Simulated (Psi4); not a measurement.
**CH2F3Si (SMILES [CH2][Si](F)(F)F), step by step**

We compute a geometry optimisation (doublet CH2F3Si, U-wB97X-D/def2-SVPD), then a single-point energy (singlet CH2F3Si+, wB97X-D/def2-SVPD), then a structure relaxation (singlet CH2F3Si+, wB97X-D/def2-SVPD), then the energy (singlet CH2F3Si−, wB97X-D/def2-SVPD), then a structure relaxation (singlet CH2F3Si−, wB97X-D/def2-SVPD) of CH2F3Si. 

Program for the calculation: Psi4 1.11.

## Step 1: Starting point

CH2F3Si: 7 atoms, total charge 0, spin state doublet. SMILES: `[CH2][Si](F)(F)F`. Geometry: relaxed at PBE0-D4/def2-TZVP. The run starts from this shape.

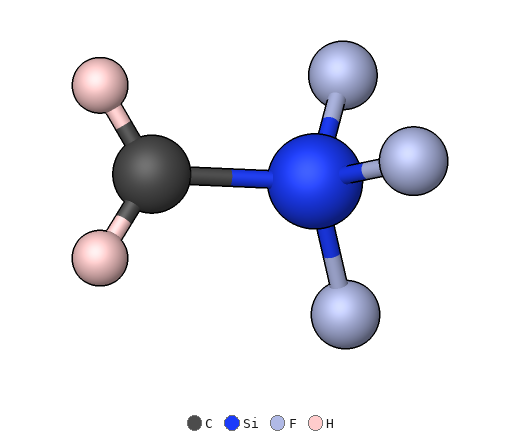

Viewed from a chosen angle; carbon dark grey, silicon blue, fluorine light blue, hydrogen pink.

## Step 2: A geometry optimisation at U-wB97X-D/def2-SVPD (density fitting) (run 1)

File ch2f3si.dat:

```
memory 1600 MB

molecule {
  0 2
  C     -0.691800     0.401700     0.763500
  Si     0.442900    -0.260900    -0.483500
  F      0.009400     0.178500    -1.934200
  F      0.495400    -1.838000    -0.481100
  F      1.916900     0.241300    -0.236600
  H     -1.731100     0.616200     0.542200
  H     -0.380400     0.593100     1.784100
  units angstrom
  symmetry c1
}

set basis def2-SVPD
set reference uks

E, wfn = opt("wb97x-d", return_wfn=True)
```

The run is started by

```
$ psi4 -i ch2f3si.dat -o ch2f3si.out -n 1
```

ch2f3si.out:

```text
[...]
  Running in c1 symmetry.
[...]
  Nuclear repulsion =  252.903389313826551
[...]
  Multiplicity = 2
[...]
  Nalpha       = 25
  Nbeta        = 24
[...]
    Number of basis functions: 129
[...]
   @DF-UKS iter   1:  -627.88148953727114   -6.18733e-01   5.06117e-03 ADIIS/DIIS
[...]
   @DF-UKS iter   8:  -628.03741309634574   -1.00044e-11   8.92515e-09 DIIS
[...]
   @S^2 Observed:                7.535414917E-01
[...]
  @DF-UKS Final Energy:  -628.03741309634574
   => Energetics <=
    Nuclear Repulsion Energy =            248.7217648761776445
    One-Electron Energy =               -1365.8889844882501166
    Two-Electron Energy =                 530.8259485479615023
    DFT Exchange-Correlation Energy =     -41.6944026820161895
    Empirical Dispersion Energy =          -0.0017393502185351
    VV10 Nonlocal Energy =                  0.0000000000000000
    Total Energy =                       -628.0374130963457446
[...]
 Multipole Moments:
 ------------------------------------------------------------------------------------
     Multipole            Electronic (a.u.)      Nuclear  (a.u.)        Total (a.u.)
 ------------------------------------------------------------------------------------
 L = 1.  Multiply by 2.5417464519 to convert [e a0] to [Debye]
 Dipole X            :          3.1549987           -3.8442399           -0.6892412
 Dipole Y            :         -1.8204599            2.2130170            0.3925571
 Dipole Z            :         -3.4598566            4.2181286            0.7582720
 Magnitude           :                                                    1.0973290
[...]
  -Total Gradient:
     Atom            X                  Y                   Z
    ------   -----------------  -----------------  -----------------
       1        0.000019387814    -0.000046121038    -0.000087398170
       2        0.000089689496    -0.000236073760    -0.000150112617
       3        0.000044270878    -0.000108269338    -0.000084901530
       4       -0.000050701448    -0.000102305607    -0.000128709881
       5       -0.000071970997    -0.000085708015    -0.000148799520
       6        0.000041614961    -0.000092277775    -0.000081633603
       7        0.000056793335    -0.000143636179    -0.000094144767
[...]
```

The script printed:

```text
Optimizer: Optimization complete!
```

Wall time 3.4 min (1 thread of AMD EPYC 7R43 (Zen 3), shared host); peak memory 0.96 GiB.

The path in brief:

```csv
step,energy from the first frame kept (eV),largest force (eV/Å)
0,0.0000,1.3893
1,-0.0654,0.5086
2,-0.0704,0.0625
3,-0.0706,0.0168
4,-0.0709,0.0200
5,-0.0713,0.1211
6,-0.0735,0.0275
7,-0.0737,0.0180
8,-0.0737,0.0151
```

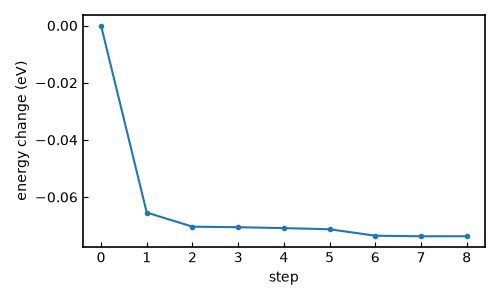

Energy along the run.

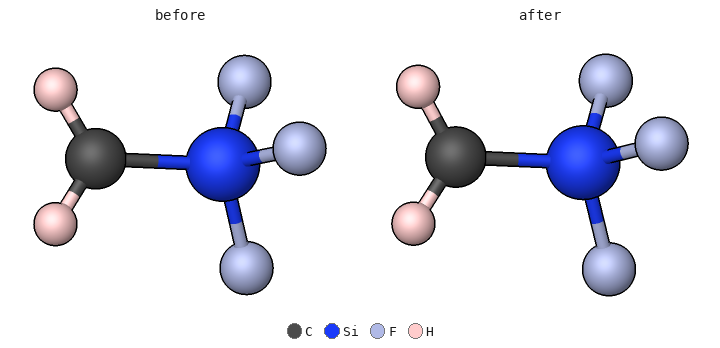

Before and after, at one scale.

After the run. Bond lengths: C1–Si2 1.815 Å, Si2–F3 1.610 Å, Si2–F4 1.612 Å, Si2–F5 1.611 Å, C1–H6 1.092 Å, C1–H7 1.092 Å. Angles: C1–Si2–F3 111.5°, C1–Si2–F4 112.7°, C1–Si2–F5 111.9°, F3–Si2–F4 106.5°, F3–Si2–F5 107.7°, F4–Si2–F5 106.2°, Si2–C1–H6 121.9°, Si2–C1–H7 121.9°, H6–C1–H7 116.2°.

## Step 3: The singlet cation: a single-point energy at wB97X-D/def2-SVPD (density fitting) (run 2)

File job.py:

```python
import psi4

psi4.set_memory('1600 MB')
psi4.set_num_threads(1)
psi4.core.set_output_file('ch2f3si.out', False)

mol = psi4.geometry("""
1 1
C     -0.702333     0.408442     0.774276
Si     0.435452    -0.255060    -0.475127
F     -0.021154     0.154015    -1.963693
F      0.521693    -1.864172    -0.447582
F      1.940147     0.279055    -0.260943
H     -1.722911     0.705934     0.525658
H     -0.414325     0.504200     1.822921
units angstrom
symmetry c1
""")

options = {'reference': 'rks'}
psi4.set_options(options)

E = psi4.energy('wb97x-d/def2-SVPD', molecule=mol)
print(f'wb97x-d/def2-SVPD energy: {E:.10f} Eh')
```

The run is started by

```
$ python job.py
```

ch2f3si.out:

```text
[...]
  Running in c1 symmetry.
[...]
  Nuclear repulsion =  248.721780263069462
[...]
  Multiplicity = 1
[...]
  Nalpha       = 24
  Nbeta        = 24
[...]
    Number of basis functions: 129
[...]
   @DF-RKS iter   1:  -627.48377305187910   -3.29372e-01   4.86690e-03 DIIS/ADIIS
[...]
   @DF-RKS iter  10:  -627.63305901877118   -2.03372e-08   2.06490e-07 DIIS
[...]
    Orbital Energies [Eh]
    ---------------------
    Doubly Occupied:
       1A    -66.656946     2A    -25.053068     3A    -25.047092
       4A    -25.043927     5A    -10.757495     6A     -5.767699
       7A     -4.117416     8A     -4.117102     9A     -4.116483
      10A     -1.519398    11A     -1.491858    12A     -1.488584
      13A     -1.142611    14A     -0.914842    15A     -0.884768
      16A     -0.833438    17A     -0.815312    18A     -0.809395
      19A     -0.758892    20A     -0.757624    21A     -0.747051
      22A     -0.737170    23A     -0.732609    24A     -0.718314
[...]
  @DF-RKS Final Energy:  -627.63305901877118
   => Energetics <=
    Nuclear Repulsion Energy =            248.7217802630694621
    One-Electron Energy =               -1354.2042150306424446
    Two-Electron Energy =                 519.3509178542202562
    DFT Exchange-Correlation Energy =     -41.4998027556125280
    Empirical Dispersion Energy =          -0.0017393498058075
    VV10 Nonlocal Energy =                  0.0000000000000000
    Total Energy =                       -627.6330590187711778
[...]
 Multipole Moments:
 ------------------------------------------------------------------------------------
     Multipole            Electronic (a.u.)      Nuclear  (a.u.)        Total (a.u.)
 ------------------------------------------------------------------------------------
 L = 1.  Multiply by 2.5417464519 to convert [e a0] to [Debye]
 Dipole X            :          1.4988779           -3.8442406           -2.3453627
 Dipole Y            :         -0.8794330            2.2130175            1.3335845
 Dipole Z            :         -1.6212318            4.2181283            2.5968965
 Magnitude           :                                                    3.7447357
[...]
```

On the terminal:

```text
wb97x-d/def2-SVPD energy: -627.6330590188 Eh
```

Wall time 14 s (1 thread of AMD EPYC 7R43 (Zen 3), shared host); peak memory 0.87 GiB.

## Step 4: The singlet cation: a structure relaxation at wB97X-D/def2-SVPD (density fitting) (run 3)

File calc.dat:

```
memory 1600 mb

molecule system {
  1 1
  C     -0.702333     0.408442     0.774276
  Si     0.435452    -0.255060    -0.475127
  F     -0.021154     0.154015    -1.963693
  F      0.521693    -1.864172    -0.447582
  F      1.940147     0.279055    -0.260943
  H     -1.722911     0.705934     0.525658
  H     -0.414325     0.504200     1.822921
  symmetry c1
}

set {
  geom_maxiter 50
}

result, w = opt('wb97x-d/def2-SVPD', return_wfn=True)
print_variables()
```

The run is started by

```
$ psi4 -i calc.dat -o calc.out -n 1
```

calc.out:

```text
[...]
  Running in c1 symmetry.
[...]
  Nuclear repulsion =  248.721780263069462
[...]
  Multiplicity = 1
[...]
  Nalpha       = 24
  Nbeta        = 24
[...]
    Number of basis functions: 129
[...]
   @DF-RKS iter   1:  -627.48377305187910   -3.29372e-01   4.86690e-03 DIIS/ADIIS
[...]
   @DF-RKS iter   8:  -627.65346557720989   -2.84217e-11   9.05583e-09 DIIS
[...]
  @DF-RKS Final Energy:  -627.65346557720989
   => Energetics <=
    Nuclear Repulsion Energy =            249.0519927993008480
    One-Electron Energy =               -1354.6482342885042272
    Two-Electron Energy =                 519.4473140949562548
    DFT Exchange-Correlation Energy =     -41.5026791904619188
    Empirical Dispersion Energy =          -0.0018589925009145
    VV10 Nonlocal Energy =                  0.0000000000000000
    Total Energy =                       -627.6534655772098859
[...]
 Multipole Moments:
 ------------------------------------------------------------------------------------
     Multipole            Electronic (a.u.)      Nuclear  (a.u.)        Total (a.u.)
 ------------------------------------------------------------------------------------
 L = 1.  Multiply by 2.5417464519 to convert [e a0] to [Debye]
 Dipole X            :          1.8527661           -3.6858935           -1.8331274
 Dipole Y            :         -0.9159847            1.9579997            1.0420151
 Dipole Z            :         -2.0677701            4.1038009            2.0360308
 Magnitude           :                                                    2.9311385
[...]
  -Total Gradient:
     Atom            X                  Y                   Z
    ------   -----------------  -----------------  -----------------
       1        0.000029940725    -0.000112531489    -0.000050904221
       2        0.000023218914    -0.000186622455    -0.000064862154
       3        0.000029650952    -0.000148735756    -0.000062161489
       4       -0.000086018497    -0.000252314745    -0.000043485337
       5        0.000023716395    -0.000303359249    -0.000043661635
       6        0.000024098136    -0.000043053095    -0.000071206427
       7        0.000026976525    -0.000142416533    -0.000047090191
[...]
```

The script printed:

```text
Optimizer: Optimization complete!
```

Wall time 6.9 min (1 thread of AMD EPYC 7R43 (Zen 3), shared host); peak memory 0.95 GiB.

Steps, from the record of the run:

```
step  energy from the first frame kept (eV)  largest force (eV/Å)
   0                                 0.0000                6.1021
   2                                -0.5441                0.2889
   4                                -0.5526                0.0990
   6                                -0.5530                0.0487
   8                                -0.5534                0.0207
  10                                -0.5538                0.0094
  12                                 1.3614                8.9381
  14                                -0.4720                1.4240
  16                                -0.5546                0.0767
  18                                -0.5550                0.0326
  20                                -0.5550                0.0112
  22                                -0.5552                0.0158
  24                                -0.5553                0.0155
  26                                -0.5553                0.0158
```

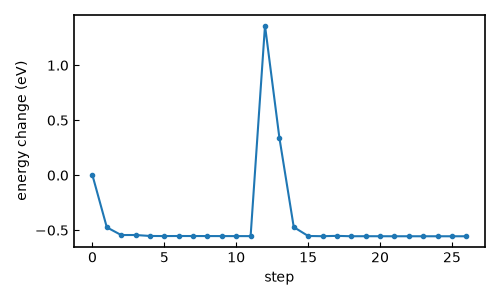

Energy along the run.

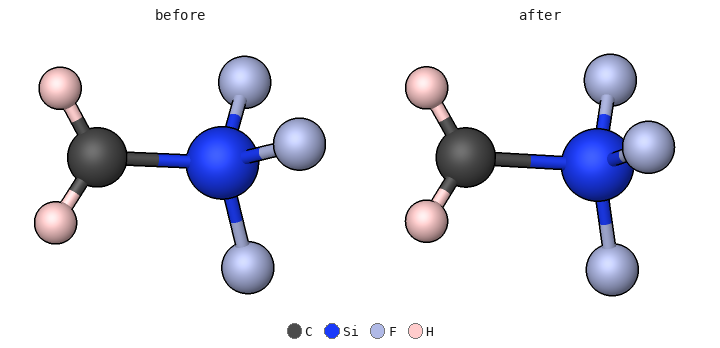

Before and after, at one scale.

After the run. Bond lengths: C1–Si2 1.939 Å, Si2–F3 1.575 Å, Si2–F4 1.586 Å, Si2–F5 1.575 Å, C1–H6 1.103 Å, C1–H7 1.103 Å. Angles: C1–Si2–F3 107.7°, C1–Si2–F4 95.5°, C1–Si2–F5 107.3°, F3–Si2–F4 114.9°, F3–Si2–F5 114.2°, F4–Si2–F5 115.0°, Si2–C1–H6 122.7°, Si2–C1–H7 122.3°, H6–C1–H7 114.8°.

[end of part 1 of 2]
